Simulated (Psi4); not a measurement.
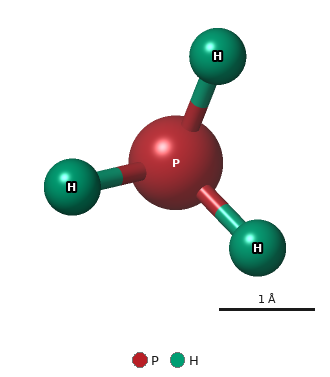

*The input geometry (ball-and-stick view, seen on its broad side).*

Bond lengths as drawn: H–P 1.42 Å.

# Run report: PH₃, property calculation

PH₃, computed with SCAN/def2-TZVP, RKS (Psi4 1.11).

The geometry comes from this level: PBE0-D4/def2-TZVP.

Log:
```
Psi4 1.11 release

   => Loading Basis Set <=

    Name: DEF2-TZVP
    Role: ORBITAL
    Keyword: BASIS

         ---------------------------------------------------------
                                   SCF
                              RKS Reference
                        1 Threads,   1525 MiB Core
         ---------------------------------------------------------

  ==> Geometry <==

    Molecular point group: c1
    Full point group: C1

    Geometry (in Bohr), charge = 0, multiplicity = 1:

       Center              X                  Y                   Z               Mass
    ------------   -----------------  -----------------  -----------------  -----------------
         P            0.077525592572    -0.073161661762    -0.074578958560    30.973761998420
         H            0.615908562572     0.479583228238     2.495070621440     1.007825032230
         H           -2.476439267428    -0.709054501762     0.446229561440     1.007825032230
         H           -0.522084507428     2.477968608238    -0.649244678560     1.007825032230

  Running in c1 symmetry.

  Rotational constants: A =      4.44589  B =      4.44523  C =      3.93621 [cm^-1]
  Rotational constants: A = 133284.46665  B = 133264.53536  C = 118004.66820 [MHz]
  Nuclear repulsion =   17.542621848700300

  Charge       = 0
  Multiplicity = 1
  Electrons    = 18
  Nalpha       = 9
  Nbeta        = 9

  ==> Algorithm <==

  SCF Algorithm Type is PK.
  DIIS enabled.
  MOM disabled.
  Fractional occupation disabled.
  Guess Type is SAD.
  Energy threshold   = 1.00e-06
  Density threshold  = 1.00e-06
  Integral threshold = 1.00e-12

  ==> Primary Basis <==

  Basis Set: DEF2-TZVP
    Blend: DEF2-TZVP
    Number of shells: 25
    Number of basis functions: 55
    Number of Cartesian functions: 60
    Spherical Harmonics?: true
    Max angular momentum: 3

  ==> DFT Potential <==

   => LibXC <=

    Version 7.1.2

   => Composite Functional: SCAN <=

    Deriv               =              1
    GGA                 =           TRUE
    Meta                =           TRUE

    Exchange Hybrid     =          FALSE
    MP2 Hybrid          =          FALSE

   => Exchange Functionals <=

    1.0000   XC_MGGA_X_SCAN

   => Correlation Functionals <=

    1.0000   XC_MGGA_C_SCAN

   => LibXC Density Thresholds  <==

    XC_MGGA_C_SCAN:  1.00E-15
    XC_MGGA_X_SCAN:  1.00E-15

   => Molecular Quadrature <=

    Radial Scheme          =       TREUTLER
    Pruning Scheme         =           NONE
    Nuclear Scheme         =       TREUTLER

    Blocking Scheme        =         OCTREE
    BS radius alpha        =              1
    Pruning alpha          =              1
    Radial Points          =             99
    Spherical Points       =            590
    Total Points           =         224539
    Total Blocks           =           1681
    Max Points             =            256
    Max Functions          =             55
    Weights Tolerance      =       1.00E-15

  ==> Integral Setup <==

  Using in-core PK algorithm.
   Calculation information:
      Number of atoms:                   4
      Number of AO shells:              25
      Number of primitives:             45
      Number of atomic orbitals:        60
      Number of basis functions:        55

      Integral cutoff                 1.00e-12
      Number of threads:                 1

  Performing in-core PK
  Using 2373140 doubles for integral storage.
  We computed 52975 shell quartets total.
  Whereas there are 52975 unique shell quartets.

  ==> DiskJK: Disk-Based J/K Matrices <==

    J tasked:                  Yes
    K tasked:                   No
    wK tasked:                  No
    Memory [MiB]:              309
    Schwarz Cutoff:          1E-12

  Cached 100.0% of DFT collocation blocks in 0.816 [GiB].

  Minimum eigenvalue in the overlap matrix is 1.3379200079E-02.
  Reciprocal condition number of the overlap matrix is 2.7203632519E-03.
    Using symmetric orthogonalization.

  ==> Pre-Iterations <==

  SCF Guess: Superposition of Atomic Densities via on-the-fly atomic UHF (no occupation information).

   -------------------------
    Irrep   Nso     Nmo
   -------------------------
     A         55      55
   -------------------------
    Total      55      55
   -------------------------

  ==> Iterations <==

                        Total Energy        Delta E     RMS |[F,P]|

   @RKS iter SAD:  -342.90112305505954   -3.42901e+02   0.00000e+00
   @RKS iter   1:  -343.10948109892973   -2.08358e-01   7.51511e-03 ADIIS/DIIS
   @RKS iter   2:  -343.12710572426164   -1.76246e-02   5.94781e-03 ADIIS/DIIS
   @RKS iter   3:  -343.17055852772171   -4.34528e-02   6.04035e-04 ADIIS/DIIS
   @RKS iter   4:  -343.17136202673493   -8.03499e-04   1.40445e-04 ADIIS/DIIS
   @RKS iter   5:  -343.17140699063918   -4.49639e-05   2.20587e-05 DIIS
   @RKS iter   6:  -343.17140778340502   -7.92766e-07   1.68975e-06 DIIS
   @RKS iter   7:  -343.17140778723325   -3.82823e-09   2.11289e-07 DIIS
  Energy and wave function converged.

  ==> Post-Iterations <==

   Electrons on quadrature grid:
      Ntotal   =   18.0000001366 ; deviation = 1.366e-07

    Orbital Energies [Eh]
    ---------------------

    Doubly Occupied:

       1A    -76.775247     2A     -6.467461     3A     -4.612837
       4A     -4.612833     5A     -4.607948     6A     -0.609230
       7A     -0.359925     8A     -0.359856     9A     -0.255462

    Virtual:

      10A      0.006495    11A      0.006531    12A      0.041456
      13A      0.200420    14A      0.200457    15A      0.229192
      16A      0.229653    17A      0.229741    18A      0.250159
      19A      0.374066    20A      0.374083    21A      0.410456
      22A      0.580752    23A      0.593380    24A      0.593389
      25A      1.126054    26A      1.158013    27A      1.158080
      28A      1.200202    29A      1.200280    30A      1.220171
      31A      1.221112    32A      1.221141    33A      1.338132
      34A      1.393295    35A      1.430140    36A      1.430173
      37A      1.577608    38A      1.675776    39A      1.675788
      40A      1.841113    41A      1.841169    42A      1.920684
      43A      2.029012    44A      2.205811    45A      2.205970
      46A      2.414798    47A      2.603157    48A      2.603351
      49A      2.746802    50A      2.811045    51A      2.811206
      52A      7.308110    53A      7.325846    54A      7.325929
      55A     14.180123

    Final Occupation by Irrep:
              A
    DOCC [     9 ]
    NA   [     9 ]
    NB   [     9 ]

  @RKS Final Energy:  -343.17140778723325

   => Energetics <=

    Nuclear Repulsion Energy =             17.5426218487002998
    One-Electron Energy =                -508.6505606442759131
    Two-Electron Energy =                 172.2901606744632659
    DFT Exchange-Correlation Energy =     -24.3536296661209164
    Empirical Dispersion Energy =           0.0000000000000000
    VV10 Nonlocal Energy =                  0.0000000000000000
    Total Energy =                       -343.1714077872332496

Computation Completed

Properties will be evaluated at   0.000000,   0.000000,   0.000000 [a0]

Properties computed using the SCF density matrix

 Multipole Moments:

 ------------------------------------------------------------------------------------
     Multipole            Electronic (a.u.)      Nuclear  (a.u.)        Total (a.u.)
 ------------------------------------------------------------------------------------

 L = 1.  Multiply by 2.5417464519 to convert [e a0] to [Debye]
 Dipole X            :          1.0530930           -1.2197313           -0.1666383
 Dipole Y            :         -0.9938020            1.1510724            0.1572704
 Dipole Z            :         -1.0132270            1.1733711            0.1601441
 Magnitude           :                                                    0.2795504

 ------------------------------------------------------------------------------------

	total time  =          5 seconds =       0.08 minutes

Properties will be evaluated at   0.000000,   0.000000,   0.000000 [a0]

Properties computed using the SCAN density matrix

 Multipole Moments:

 ------------------------------------------------------------------------------------
     Multipole            Electronic (a.u.)      Nuclear  (a.u.)        Total (a.u.)
 ------------------------------------------------------------------------------------

 L = 1.  Multiply by 2.5417464519 to convert [e a0] to [Debye]
 Dipole X            :          1.0530930           -1.2197313           -0.1666383
 Dipole Y            :         -0.9938020            1.1510724            0.1572704
 Dipole Z            :         -1.0132270            1.1733711            0.1601441
 Magnitude           :                                                    0.2795504

 L = 2.  Multiply by 1.3450342976 to convert [e a0^2] to [Debye ang]
 Quadrupole XX       :        -18.3487151            6.8748203          -11.4738949
 Quadrupole XY       :         -0.1487465            0.6725223            0.5237757
 Quadrupole XZ       :         -0.1505491            0.6839089            0.5333598
 Quadrupole YY       :        -18.3665229            6.9533762          -11.4131467
 Quadrupole YZ       :          0.1427497           -0.6467702           -0.5040205
 Quadrupole ZZ       :        -18.3622324            6.9294472          -11.4327852
 Traceless XX        :          0.0104417           -0.0443943           -0.0339526
 Traceless YY        :         -0.0073661            0.0341616            0.0267956
 Traceless ZZ        :         -0.0030756            0.0102326            0.0071570

 ------------------------------------------------------------------------------------
  Mulliken Charges: (a.u.)
   Center  Symbol    Alpha    Beta     Spin     Total
       1     P     7.60700  7.60700  0.00000 -0.21400
       2     H     0.46444  0.46444  0.00000  0.07112
       3     H     0.46429  0.46429  0.00000  0.07142
       4     H     0.46427  0.46427  0.00000  0.07145

   Total alpha =  9.00000, Total beta =  9.00000, Total charge =  0.00000

  Lowdin Charges: (a.u.)
   Center  Symbol    Alpha    Beta     Spin     Total
       1     P     7.49860  7.49860  0.00000  0.00279
       2     H     0.50048  0.50048  0.00000 -0.00095
       3     H     0.50046  0.50046  0.00000 -0.00091
       4     H     0.50046  0.50046  0.00000 -0.00093

  Total alpha =  9.00000, Total beta =  9.00000, Total charge =  0.00000

    Psi4 run time: 0:00:04.47
```

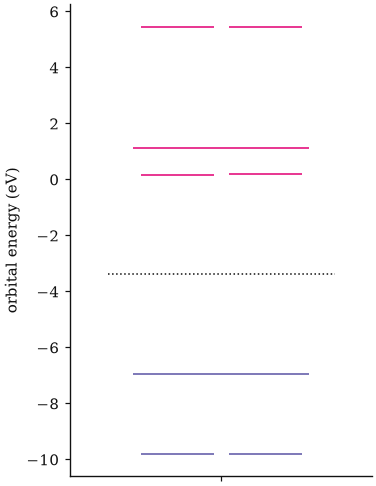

*Orbital energies near the frontier; the dotted line parts filled from empty levels, and levels within 0.02 eV of each other stand side by side.*

Highest filled −6.95 eV, lowest empty 0.18 eV, 7.13 eV apart.

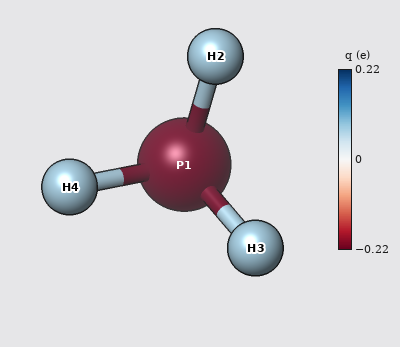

*Mulliken charges, as the colour of each atom (ball-and-stick view, seen on its broad side; atoms are numbered from 1 in the order of the input).*

By element: P −0.21 and H +0.07 e.

This output came from the following input.

Input file (input.dat):
```
memory 1600 mb

molecule {
  0 1
  P      0.65384524    -0.61699558    -0.62890085
  H      1.19222821    -0.06425069     1.94074873
  H     -1.90011962    -1.25288842    -0.10809233
  H      0.05423514     1.93413469    -1.20356657
  units bohr
  symmetry c1
}

set puream true
set scf_type pk
set dft_radial_points 99
set dft_spherical_points 590

e, wfn = energy("scan/def2-TZVP", return_wfn=True)
oeprop(wfn, "DIPOLE", "QUADRUPOLE", "MULLIKEN_CHARGES", "LOWDIN_CHARGES", title="SCAN")
```

Launch command:
```bash
psi4 -i input.dat -o output.dat -n 1
```

Key numbers:

| quantity | value |
| --- | --- |
| outcome | converged |
| total energy | −343.171408 hartree |
| basis functions | 55 |
| HOMO | −6.95 eV |
| LUMO | 0.18 eV |
| dipole moment | 0.71 D |
| hardware | 1 thread of AMD EPYC (Zen 5), 16 GiB of memory available, shared host |
| wall time | 5.4 s |
| peak memory | 1.1 GiB |
